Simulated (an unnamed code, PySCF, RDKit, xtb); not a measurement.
# Which structure has the formula CH4AuB?, part 2 of 2

Task: start from the formula CH4AuB, draw up candidate structures, narrow them down in stages, and characterise the one that lies lowest at 298.15 K.

xtb, the unnamed code and PySCF; isolated molecules. The steps go on from the part before.

### 11 Putting it together

Energies in kcal/mol from c792a; G adds the thermal terms to the CCSD(T)/def2-TZVP energy. The columns left of the relaxed level are at the tight-binding geometries.

| label | SMILES | spin | GFN2-xTB | r2SCAN-D4/def2-SVP | PBE0-D3(BJ)/def2-SVP | HF/def2-TZVP | MP2/def2-TZVP | CCSD(T)/def2-TZVP | G | share at equilibrium | T1 |
| --- | --- | --- | --- | --- | --- | --- | --- | --- | --- | --- | --- |
| c792a | C[BH][Au] | singlet | 0.0 | 0.0 | 0.0 | 0.0 | 0.0 | 0.0 | 0.0 | 100.0 % | 0.022 |
| c170 | [BH2]1[CH2][Au]1 ‡ | singlet | 1.7 | 15.7 | 14.2 | 8.7 | 14.1 | 12.6 | 13.1 | < 0.1 % | 0.022 |
| c024 | [BH]1[CH2][AuH]1 ‡ | singlet | 18.8 | 33.7 | 29.5 | 29.2 | 24.4 | 25.8 | 23.6 | < 0.1 % | 0.019 |

‡ marks the bonded skeleton alone, with all bonds drawn single: no Lewis structure was assigned that passes a check against the bond lengths.

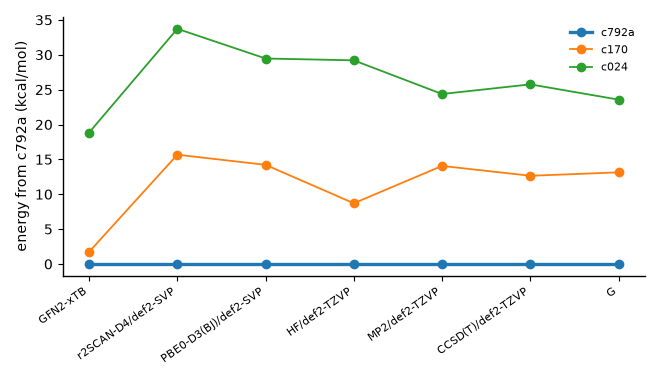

The finalists at each level, measured from c792a.

Lowest found: c792a, `C[BH][Au]`, a singlet of point group C1. Bond lengths: C1–B3 1.554 Å, Au2–B3 2.004 Å, C1–H4 1.103 Å, C1–H5 1.097 Å, C1–H6 1.110 Å, B3–H7 1.213 Å. Angles: C1–B3–Au2 123.1°, C1–B3–H7 122.3°, Au2–B3–H7 114.6°, B3–C1–H4 111.7°, B3–C1–H5 116.6°, B3–C1–H6 104.5°, H4–C1–H5 110.2°, H4–C1–H6 105.6°, H5–C1–H6 107.4°.

```xyz
7

C    -1.4273   -1.7843   -1.7719
Au    0.8971    0.1629   -2.5722
B     0.0582   -1.3665   -1.5849
H    -1.8661   -2.1617   -0.8331
H    -2.0921   -1.0409   -2.2294
H    -1.3864   -2.6575   -2.4554
H     0.8181   -1.9816   -0.8675
```

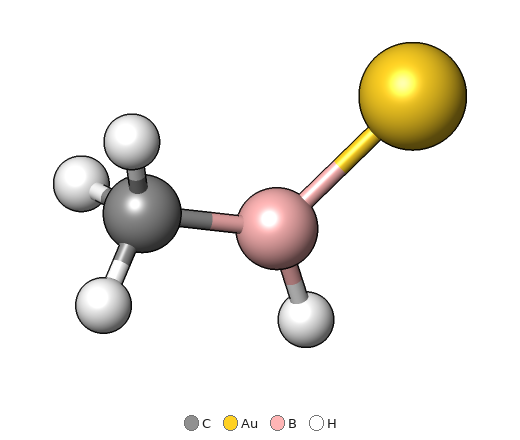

The lowest structure found, seen from a chosen angle (carbon grey, gold amber, boron pink, hydrogen white).

### 12 Density, orbitals and dipole (PBE0/def2-TZVPD)

File input.yaml:

```yaml
crystal:
  periodic: [false, false, false]
  atoms:
    - {symbol: C, position_ang: [-1.427271, -1.784349, -1.771941]}
    - {symbol: Au, position_ang: [0.897081, 0.162914, -2.572248]}
    - {symbol: B, position_ang: [0.058197, -1.366503, -1.584883]}
    - {symbol: H, position_ang: [-1.866096, -2.161702, -0.833146]}
    - {symbol: H, position_ang: [-2.092063, -1.040868, -2.229431]}
    - {symbol: H, position_ang: [-1.386382, -2.657500, -2.455362]}
    - {symbol: H, position_ang: [0.818089, -1.981637, -0.867473]}
basis:
  gaussian:
    orbitals: def2-TZVPD
hamiltonian:
  xc: {name: PBE0}
output:
  forces: true
  orbitals: {seedname: orbitals}
```

Command:

```console
$ dft run input.yaml --threads 1 --pin off --max-ram 2610MiB --events-out events.jsonl --progress --plain --runs-dir runs
```

What it wrote, shortened:

```text
Warning: RAYON_NUM_THREADS=1 ignored (pool sized by the plan → 1); use --threads N
Functional definition: PBE0
  name "PBE0"
[...]
954 factors; their error is unknown
[...]
mean field -5470.22865895 eV, -201.0271953623 hartree, gradient 2.8e-5 eV, S^2 0.000000; 0 other end points of the search recorded, 0 dependent functions left out
[...]
reference -5470.22869184 eV, -201.0271965711 hartree; 17, 17 occupied and 136, 136 virtual orbitals, 954 factors
Total energy: -5470.22869184 eV, -201.0271965711 hartree
Atom 0 at    -1.427271    -1.784349    -1.771941 Å, force    -0.086374    -0.049202    -0.024317 eV/Å
Atom 1 at     0.897081     0.162914    -2.572248 Å, force    -0.039226    -0.081409     0.057047 eV/Å
Atom 2 at     0.058197    -1.366503    -1.584883 Å, force     0.094944    -0.087701     0.099359 eV/Å
Atom 3 at    -1.866096    -2.161702    -0.833146 Å, force     0.089885     0.088609    -0.221286 eV/Å
Atom 4 at    -2.092063    -1.040868    -2.229431 Å, force     0.167605    -0.198642     0.123800 eV/Å
Atom 5 at    -1.386382    -2.657500    -2.455362 Å, force    -0.035064     0.176229     0.140591 eV/Å
Atom 6 at     0.818089    -1.981637    -0.867473 Å, force    -0.191771     0.152116    -0.175195 eV/Å
Dipole moment:    -0.108957    -0.004859    -0.053890 e Å
```

It took 14 s on 1 thread of AMD EPYC (Zen 3), shared host.

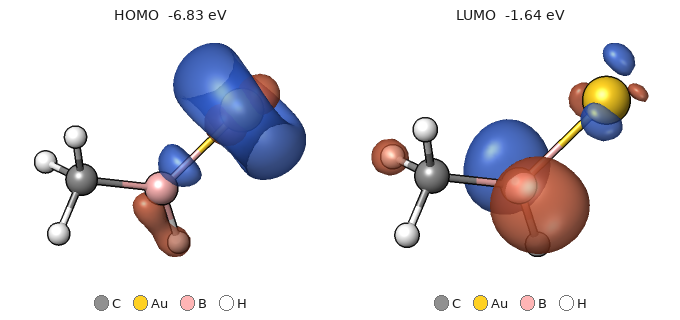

Frontier orbitals of this run, surfaces at ±0.2 Å^-3/2.

### 13 Frequencies after a tight-binding relaxation (GFN2-xTB)

File start.xyz:

```xyz
7
c792a
C     -1.427271    -1.784349    -1.771941
Au     0.897081     0.162914    -2.572248
B      0.058197    -1.366503    -1.584883
H     -1.866096    -2.161702    -0.833146
H     -2.092063    -1.040868    -2.229431
H     -1.386382    -2.657500    -2.455362
H      0.818089    -1.981637    -0.867473
```

Command:

```console
$ xtb start.xyz --gfn 2 --ohess tight
```

What it wrote, shortened:

```text
* xtb version 6.7.1
[...]
          :  # basis functions                  22          :
[...]
          :  # electrons                        22          :
[...]
          :  Hamiltonian                  GFN2-xTB          :
[...]
          :  net charge                          0          :
          :  unpaired electrons                  0          :
[...]
   *** convergence criteria satisfied after 13 iterations ***
[...]
   *** GEOMETRY OPTIMIZATION CONVERGED AFTER 6 ITERATIONS ***
[...]
   *** convergence criteria satisfied after 3 iterations ***
[...]
         ::                     SUMMARY                     ::
         :::::::::::::::::::::::::::::::::::::::::::::::::::::
         :: total energy              -9.253004363490 Eh    ::
         :: gradient norm              0.000355109582 Eh/a0 ::
         :: HOMO-LUMO gap              3.221032364210 eV    ::
         ::.................................................::
         :: SCC energy                -9.333807414812 Eh    ::
         :: -> isotropic ES            0.019840321542 Eh    ::
         :: -> anisotropic ES          0.002598291218 Eh    ::
         :: -> anisotropic XC          0.000726068327 Eh    ::
         :: -> dispersion             -0.003192894278 Eh    ::
         :: repulsion energy           0.080803051321 Eh    ::
         :: add. restraining           0.000000000000 Eh    ::
         :: total charge              -0.000000000000 e     ::
         :::::::::::::::::::::::::::::::::::::::::::::::::::::
[...]
        11        2.0000           -0.3429800              -9.3330 (HOMO)
        12                         -0.2246094              -6.1119 (LUMO)
[...]
     #   Z          covCN         q      C6AA      α(0)
     1   6 C        3.675    -0.188    24.452     7.086
     2  79 Au       0.901     0.078   288.931    32.578
     3   5 B        2.733     0.176    18.710     7.245
     4   1 H        0.924     0.025     2.662     2.551
     5   1 H        0.925     0.013     2.849     2.640
     6   1 H        0.924     0.037     2.489     2.467
     7   1 H        0.935    -0.141     7.227     4.203
[...]
          | TOTAL ENERGY               -9.253004363491 Eh   |
          | TOTAL ENTHALPY             -9.199331673584 Eh   |
          | TOTAL FREE ENERGY          -9.234589425799 Eh   |
          | GRADIENT NORM               0.000355102324 Eh/α |
[...]
```

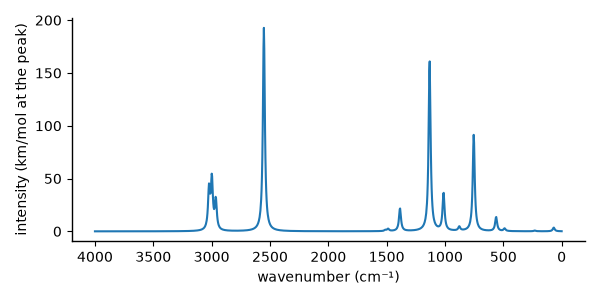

Harmonic infrared spectrum, unscaled, lines broadened by 10 cm⁻¹.

### 14 Electronic excitations (TD-CAM-B3LYP/def2-SVPD)

An in-house driver calls PySCF's response routines at TD-CAM-B3LYP/def2-SVPD; it has no typed input.

What it wrote:

```text
coarse grid: 29184 points
cycle   1  E = -200.1068727430  dE = -1.096e+01  |g| = 1.722e+00  |ddm| = 1.114e+01
cycle   2  E = -180.8692932762  dE =  1.924e+01  |g| = 5.920e+00  |ddm| = 1.883e+02
cycle   3  E = -200.7887331369  dE = -1.992e+01  |g| = 6.456e-01  |ddm| = 1.883e+02
cycle   4  E = -200.9031011790  dE = -1.144e-01  |g| = 4.774e-01  |ddm| = 1.706e+00
cycle   5  E = -200.9488763574  dE = -4.578e-02  |g| = 4.259e-02  |ddm| = 6.086e-01
cycle   6  E = -200.9495019600  dE = -6.256e-04  |g| = 2.790e-02  |ddm| = 1.170e-01
cycle   7  E = -200.9496894425  dE = -1.875e-04  |g| = 6.598e-03  |ddm| = 4.085e-02
cycle   8  E = -200.9497171713  dE = -2.773e-05  |g| = 2.591e-03  |ddm| = 1.954e-02
cycle   9  E = -200.9497211179  dE = -3.947e-06  |g| = 1.005e-03  |ddm| = 7.559e-03
final grid: 59496 points
cycle  10  E = -200.9496936871  dE = -4.696e-07  |g| = 9.712e-04  |ddm| = 3.226e-03
cycle  11  E = -200.9496936920  dE = -4.924e-09  |g| = 1.218e-03  |ddm| = 2.808e-03
cycle  12  E = -200.9496939852  dE = -2.932e-07  |g| = 1.413e-04  |ddm| = 1.372e-03
cycle  13  E = -200.9496939992  dE = -1.395e-08  |g| = 9.550e-05  |ddm| = 3.997e-04
cycle  14  E = -200.9496940077  dE = -8.494e-09  |g| = 6.991e-06  |ddm| = 4.608e-04
cycle  15  E = -200.9496940077  dE = -2.308e-11  |g| = 2.538e-06  |ddm| = 1.579e-05
converged SCF energy = -200.9496940077

Static polarisability (au): isotropic 64.994, principal 52.883 57.772 84.327

Singlet excitations
state   eV       nm        f      main configurations
  1   3.8761    319.9   0.03521   H->L 0.93
  2   4.0388    307.0   0.14319   H->L+1 0.90
  3   4.8642    254.9   0.00002   H-2->L+1 0.89
  4   4.8746    254.3   0.00105   H-3->L+1 0.84
  5   5.1052    242.9   0.00109   H-1->L+1 0.62, H-1->L 0.16
  6   5.1605    240.3   0.00172   H-1->L 0.77, H-1->L+1 0.16
  7   5.3102    233.5   0.00004   H-2->L 0.79
  8   5.3239    232.9   0.00454   H-3->L 0.82

Triplet excitations (Tamm-Dancoff, eV): 3.2999 3.3287 4.6831
```

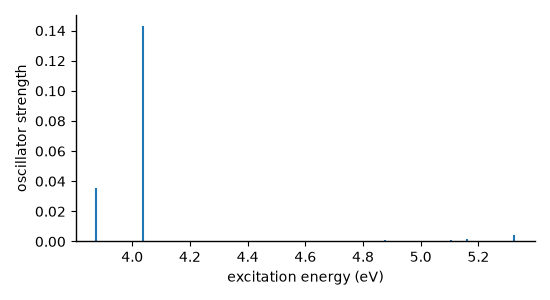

Vertical excitations as sticks.

The roots found:

| excited state | energy (eV) | strength |
| --- | --- | --- |
| 1 | 3.876 | 0.0352 |
| 2 | 4.039 | 0.1432 |
| 3 | 4.864 | 0.0000 |
| 4 | 4.875 | 0.0010 |
| 5 | 5.105 | 0.0011 |
| 6 | 5.160 | 0.0017 |
| 7 | 5.310 | 0.0000 |
| 8 | 5.324 | 0.0045 |

### 15 The cation at the same geometry (PBE0/def2-TZVPD)

File input.yaml:

```yaml
crystal:
  periodic: [false, false, false]
  atoms:
    - symbol: C
      position_ang: [-1.427271, -1.784349, -1.771941]
    - symbol: Au
      position_ang: [0.897081, 0.162914, -2.572248]
    - symbol: B
      position_ang: [0.058197, -1.366503, -1.584883]
    - symbol: H
      position_ang: [-1.866096, -2.161702, -0.833146]
    - symbol: H
      position_ang: [-2.092063, -1.040868, -2.229431]
    - symbol: H
      position_ang: [-1.386382, -2.657500, -2.455362]
    - symbol: H
      position_ang: [0.818089, -1.981637, -0.867473]
basis:
  gaussian: {orbitals: def2-TZVPD}
total_charge: 1
magnetization: {spin_polarized: true, initial_magnetization: 1}
hamiltonian: {xc: pbe0}
```

Command:

```console
$ dft run input.yaml --threads 1 --pin off --max-ram 2610MiB --events-out events.jsonl --progress --plain --runs-dir runs
```

What it wrote:

```text
Warning: RAYON_NUM_THREADS=1 ignored (pool sized by the plan → 1); use --threads N
Functional definition: PBE0
  name "PBE0"
  parameter a = 0.25
  parameter kappa = 0.804
  parameter beta = 0.06672455060314922
  exchange = (1 - a)*pbe_x(kappa = kappa, mu = beta*pi^2/3) + a*exact_x
  correlation = pbe_c(beta = beta)
954 factors; their error is unknown
mean field evaluation 1: about -5451.0224 eV, gradient 4.9e1 eV
mean field evaluation 2: about -5433.4551 eV, gradient 6.7e1 eV
mean field evaluation 4: about -5461.0222 eV, gradient 5.5e0 eV
mean field evaluation 8: about -5461.1966 eV, gradient 1.6e-1 eV
mean field evaluation 16: about -5461.2226 eV, gradient 2.5e-3 eV
mean field -5461.22259711 eV, -200.6962286942 hartree, gradient 6.1e-5 eV, S^2 0.753182; 0 other end points of the search recorded, 0 dependent functions left out
reference -5461.22263093 eV, -200.6962299369 hartree; 17, 16 occupied and 136, 137 virtual orbitals, 954 factors
Total energy: -5461.22263093 eV, -200.6962299369 hartree
```

It took 20 s on 1 thread of AMD EPYC (Zen 3), shared host.

Difference from the parent: 9.01 eV.

### 16 The anion at the same geometry (PBE0/def2-TZVPD)

File input.yaml:

```yaml
basis:
  gaussian: {orbitals: def2-TZVPD}
crystal:
  periodic: [false, false, false]
  atoms:
    - {symbol: C, position_ang: [-1.427271, -1.784349, -1.771941]}
    - {symbol: Au, position_ang: [0.897081, 0.162914, -2.572248]}
    - {symbol: B, position_ang: [0.058197, -1.366503, -1.584883]}
    - {symbol: H, position_ang: [-1.866096, -2.161702, -0.833146]}
    - {symbol: H, position_ang: [-2.092063, -1.040868, -2.229431]}
    - {symbol: H, position_ang: [-1.386382, -2.657500, -2.455362]}
    - {symbol: H, position_ang: [0.818089, -1.981637, -0.867473]}
total_charge: -1
magnetization: {spin_polarized: true, initial_magnetization: 1}
hamiltonian: {xc: pbe0}
scf: {lower_state_search: off}
```

Command:

```console
$ dft run input.yaml --threads 1 --pin off --max-ram 2610MiB --events-out events.jsonl --progress --plain --runs-dir runs
```

What it wrote, shortened:

```text
Warning: RAYON_NUM_THREADS=1 ignored (pool sized by the plan → 1); use --threads N
Functional definition: PBE0
  name "PBE0"
[...]
954 factors; their error is unknown
[...]
mean field -5470.26576093 eV, -201.0285588350 hartree, gradient 7.7e-6 eV, S^2 0.755097; 0 other end points of the search recorded, 0 dependent functions left out
reference -5470.26579636 eV, -201.0285601368 hartree; 18, 17 occupied and 135, 136 virtual orbitals, 954 factors
Total energy: -5470.26579636 eV, -201.0285601368 hartree
Checks for a lower state left out: stability, starts, cluster_reference, orbital_swaps, neighbouring_geometries, increment
```

Run time: 17 s. Hardware: 1 thread of AMD EPYC (Zen 3), shared host.

Parent less the species with the added electron: 0.04 eV.

### 17 The triplet at the same geometry (PBE0/def2-TZVPD)

input.yaml, as its differences from that of step 16:

```diff
@@ -1,3 +1,4 @@
 basis:
-  gaussian: {orbitals: def2-TZVPD}
+  gaussian:
+    orbitals: def2-TZVPD
 crystal:
@@ -12,5 +13,6 @@
     - {symbol: H, position_ang: [0.818089, -1.981637, -0.867473]}
-total_charge: -1
-magnetization: {spin_polarized: true, initial_magnetization: 1}
-hamiltonian: {xc: pbe0}
-scf: {lower_state_search: off}
+magnetization:
+  spin_polarized: true
+  initial_magnetization: 2
+hamiltonian:
+  xc: {name: PBE0}
```

Command:

```console
$ dft run input.yaml --threads 1 --pin off --max-ram 2610MiB --events-out events.jsonl --progress --plain --runs-dir runs
```

What it wrote:

```text
Warning: RAYON_NUM_THREADS=1 ignored (pool sized by the plan → 1); use --threads N
Functional definition: PBE0
  name "PBE0"
  parameter a = 0.25
  parameter kappa = 0.804
  parameter beta = 0.06672455060314922
  exchange = (1 - a)*pbe_x(kappa = kappa, mu = beta*pi^2/3) + a*exact_x
  correlation = pbe_c(beta = beta)
954 factors; their error is unknown
mean field evaluation 1: about -5456.3815 eV, gradient 4.5e1 eV
mean field evaluation 2: about -5398.8929 eV, gradient 9.9e1 eV
mean field evaluation 4: about -5466.5955 eV, gradient 9.9e0 eV
mean field evaluation 8: about -5466.9665 eV, gradient 2.4e-1 eV
mean field evaluation 16: about -5466.9951 eV, gradient 9.7e-3 eV
mean field evaluation 32: about -5466.9952 eV, gradient 4.4e-5 eV
mean field -5466.99515331 eV, -200.9083662217 hartree, gradient 6.7e-6 eV, S^2 2.006869; 3 other end points of the search recorded, 0 dependent functions left out
reference -5466.99519035 eV, -200.9083675828 hartree; 18, 16 occupied and 135, 137 virtual orbitals, 954 factors
Total energy: -5466.99519035 eV, -200.9083675828 hartree
```

It took 66 s on 1 thread of AMD EPYC (Zen 3), shared host; peak memory 0.47 GiB.

It lies 3.23 eV above the singlet.

### 18 Stability of the closed-shell solution (PBE0/def2-SVP)

File run.py:

```python
from pyscf import gto, dft

molecule = gto.M(
    atom=[
    ('C', (-1.427271, -1.784349, -1.771941)),
    ('Au', (0.897081, 0.162914, -2.572248)),
    ('B', (0.058197, -1.366503, -1.584883)),
    ('H', (-1.866096, -2.161702, -0.833146)),
    ('H', (-2.092063, -1.040868, -2.229431)),
    ('H', (-1.386382, -2.657500, -2.455362)),
    ('H', (0.818089, -1.981637, -0.867473)),
],
    verbose=3,
    charge=0,
    basis='def2-svp',
    ecp={'Au': 'def2-svp'},
    max_memory=1860,
)

mf = dft.RKS(molecule, xc='pbe0')
mf = mf.density_fit(auxbasis='def2-universal-jkfit')
mf.grids.level = 3
mf.max_cycle = 100
mf.kernel()
if not mf.converged:
    mf = mf.newton().run(mf.mo_coeff, mf.mo_occ)

e_final = mf.e_tot
print('E = %.10f Eh' % e_final)
mo_i, mo_e, stable_i, stable_e = mf.stability(internal=True, external=True, return_status=True)
print('stable: internal', stable_i, 'external', stable_e)
```

Command:

```console
$ OMP_NUM_THREADS=1 python run.py
```

What it wrote:

```text
converged SCF energy = -200.951257813853
E = -200.9512578139 Eh
<class 'pyscf.df.df_jk.DFRKS'> wavefunction is stable in the internal stability analysis
<class 'pyscf.df.df_jk.DFRKS'> wavefunction is stable in the real -> complex stability analysis
<class 'pyscf.df.df_jk.DFRKS'> wavefunction is stable in the RHF/RKS -> UHF/UKS stability analysis
stable: internal True external True
```

### 19 Results

The summary covers parts 1 to 2.

| quantity | value |
| --- | --- |
| lowest structure found | C[BH][Au], singlet, C1 |
| next finalist | [BH2]1[CH2][Au]1 ‡, singlet, 13.1 kcal/mol higher in G |
| share at equilibrium, among the finalists | 100.0 % |
| funnel | 17 starts, 8 minima at GFN2-xTB, 8 screening runs, 3 relaxed, 3 ranked |
| harmonic wavenumbers, lowest and highest (PBE0-D3(BJ)/def2-SVP) | 84 and 3183 cm⁻¹ |
| rotational constants, same geometry | 1.338, 0.09583, 0.09092 cm⁻¹ |
| dipole moment (PBE0/def2-TZVPD) | 0.58 D |
| HOMO energy (PBE0/def2-TZVPD) | -6.83 eV |
| LUMO energy (PBE0/def2-TZVPD) | -1.64 eV |
| HOMO–LUMO gap (PBE0/def2-TZVPD) | 5.19 eV |
| lowest excitation (TD-CAM-B3LYP/def2-SVPD) | 3.88 eV (f = 0.035) |
| strongest of the states computed, same level | 4.04 eV (f = 0.143) |
| lowest triplet excitation, same level, Tamm-Dancoff | 3.30 eV |
| vertical ionisation energy | 9.01 eV |
| vertical electron affinity | 0.04 eV |
| vertical triplet less singlet | +3.23 eV |

`C[BH][Au]` comes out lowest. The margin of 13.1 kcal/mol over the next finalist is beyond the usual error of the last level; it says nothing of structures that weren't ranked. GFN2-xTB, r2SCAN-D4/def2-SVP, PBE0-D3(BJ)/def2-SVP, HF/def2-TZVP and MP2/def2-TZVP already put its bonding pattern lowest among the structures in one piece. A large T1 diagnostic among the finalists warns that one reference determinant may not suffice. It concerns: the winner; the finalist [BH2]1[CH2][Au]1 ‡ (singlet). Spin-orbit coupling, which matters for elements this heavy, is left out. The search is not exhaustive (a finite list of starts, one conformer a finalist), so a lower isomer can't be ruled out. Patterns outside the rules of the enumeration were met only by chance. The lowest isomer need not be the one that is made and kept in a bottle, which depends on barriers.

‡ marks the bonded skeleton alone, with all bonds drawn single: no Lewis structure was assigned that passes a check against the bond lengths.
